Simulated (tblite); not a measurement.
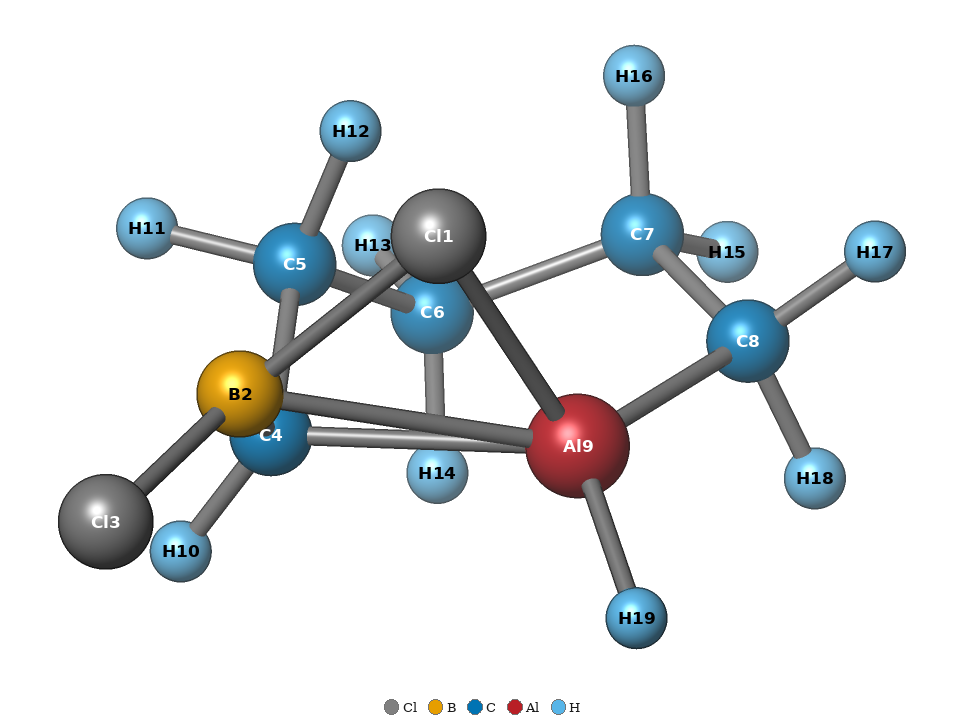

Depth is shown by fading: the farther an atom, the more it takes the colour of the background. The geometry was computed by an optimisation with GFN2-xTB. A GFN2-xTB frequency run at this geometry shows a minimum.

What is the conformation of the ring C4–C5–C6–C7–C8–Al9?

Answer. It is a half-chair (Cremer–Pople θ = 41°, folded into 0 to 90°). The Cremer–Pople amplitude Q is 0.63 Å.

Give the torsion angles round the ring, beginning with the bond from its second to its third atom.

Answer. −97°, 66°, −29°, 12°, −25°, 63°.

The GFN2-xTB harmonic vibrations run behind this (19 atoms in its input) took 1.9 s of wall time on one thread of Arm Neoverse N1, with a peak memory of 0.18 GiB. The host was shared with other jobs, which can slow a run.
